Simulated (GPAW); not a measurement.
## 1T-SbSBr monolayer: dipole along the normal against field, fitted and tested on a withheld row

System: 1T-SbSBr monolayer, 1 Br, 1 Sb and 1 S in the cell. Cell as run: a = 3.987, b = 3.987, c = 17.312 Å, angles 90.0, 90.0, 120.0°, 3 atoms. From the study “1T-SbSBr monolayer in an electric field”.

Method: GPAW, PAW setups; layer in a repeated cell with vacuum, relaxation of atoms and in-plane cell; induced dipole against applied field (GPAW 26.7.0). Settings shared by all rows: cutoff 400 eV. The levels nearest the Fermi level on the mesh lie 1.36 eV apart, so the slab is gapped there: the smearing puts the Fermi level inside the gap, and from either face the ionisation energy is the work function plus 0.73 eV. Both are Kohn-Sham levels on the mesh, and semilocal gaps are too small, so the affinity tends to come out too large and the ionisation energy too small. The relaxation of atoms and cell ran in a fully periodic cell without the dipole layer, so the atoms of this polar layer felt a small spurious field. The layer's cell and atoms come from the relaxation; spin-orbit coupling and temperature are left out.

Results; the value marked ? is withheld:

```csv
field (V/Å),dipole along the normal (e·Å)
-0.2,?
-0.1,-0.0303
-0.05,-0.0110
0,0.0080
0.05,0.0274
0.1,0.0466
0.2,0.0850
0.3,0.1234
```

Q: Choose a law, fit it, and give the withheld dipole along the normal (field = -0.2 V/Å).

**Law.** In a weak field the induced dipole is proportional to the field, so the points should lie on a straight line whose intercept is the permanent dipole. In symbols, p = c0 + c1 F, with dipole along the normal in e·Å.

**Fit.** Least squares on 7 rows: the means are 0.0714286 for F and 0.0355857 for the value; the sums about the means are Sxx = 0.119286 and Sxy = 0.0458371. So c1 = Sxy/Sxx = 0.384263 and c0 = 0.0355857 − c1 × 0.0714286 = 0.0081383.

```csv
field (V/Å),computed,fit,computed − fit
-0.1,-0.0303,-0.03029,-0.00001
-0.05,-0.0110,-0.01107,0.00007
0,0.0080,0.00814,-0.00014
0.05,0.0274,0.02735,0.00005
0.1,0.0466,0.04656,0.00004
0.2,0.0850,0.08499,0.00001
0.3,0.1234,0.12342,-0.00002
```

The slope, 0.384 e Å²/V, is the response of the cell; times 14.40 eV Å it is a polarisability volume α of 5.53 Å³. Over the cell's area of 13.77 Å², 4πα/A = 5.05 Å, which in a slab model is d (1 − 1/ε).

**Prediction.** At field = -0.2 V/Å the law predicts -0.06871 e·Å. The computed value is -0.0687 e·Å, within one unit of its last digit of the prediction. The row lies beyond the fitted rows, so this is an extrapolation. The miss is of the size of the rounding of the printed values.

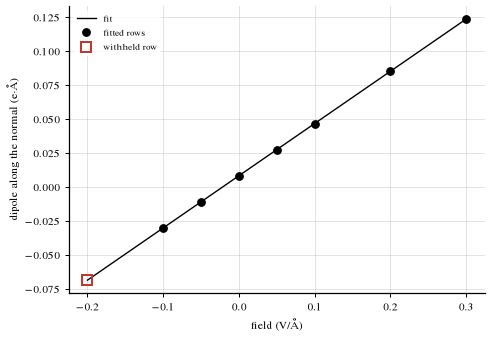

The rows, the fitted law and the withheld row.

Measured cost of this study's runs, whether or not they are used above (GPAW, whole script, PBE, SbSBr, 3 atoms, k-mesh 9×9, cutoff 400 eV): 8 runs, 34 to 99 s each, on 1 thread of Arm Neoverse N1, shared host.

[Logs are printed without paths, hosts, clocks, repeated set-up lines and the standing remarks that a program may print on its own settings, such as how far it seeks lower states.]

[Hosts, paths, dates, database ids (printed as entryN), source tags and the programs' standing remarks are cut or masked in the printed files.]
